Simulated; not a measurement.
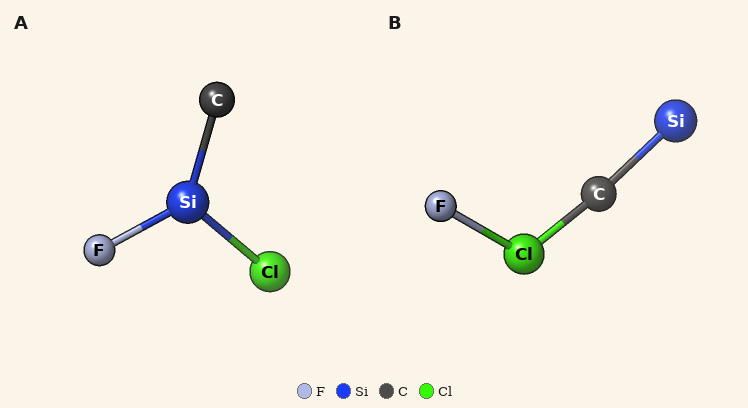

2 stationary structures of one formula. Geometries: PBE0-D4/def2-TZVP. Electronic energies: PBE-D4/def2-TZVPP, without zero-point energy. No frequency run is at hand to confirm each as a minimum.

**Which structure is the most stable?**

A is lowest (Cs); B lies 2.059 eV above it (Cs).

Give E(B) − E(A) in eV at these levels too: B3LYP-D4/def2-TZVPP; PBE-D4/def2-TZVPP; RHF-CCSD(T) (frozen core)/def2-TZVPP; PBE0-D4/def2-TZVPP; ωB97M-V/def2-TZVPP; r2SCAN-D4/def2-TZVPP; PBE0-D4/def2-TZVP.

| level | E(B) − E(A) (eV) |
| --- | --- |
| B3LYP-D4/def2-TZVPP | +2.699 |
| PBE-D4/def2-TZVPP | +2.059 |
| RHF-CCSD(T) (frozen core)/def2-TZVPP | +3.144 |
| PBE0-D4/def2-TZVPP | +2.669 |
| ωB97M-V/def2-TZVPP | +3.067 |
| r2SCAN-D4/def2-TZVPP | +2.537 |
| PBE0-D4/def2-TZVP | +2.669 |

Run times: 14 timed runs behind this (inputs of 4 atoms) took 1.4 to 17 s of wall time each (median 3.1 s), on 2 threads of Arm Neoverse V2. The hosts were shared with other jobs. The program was a development build.
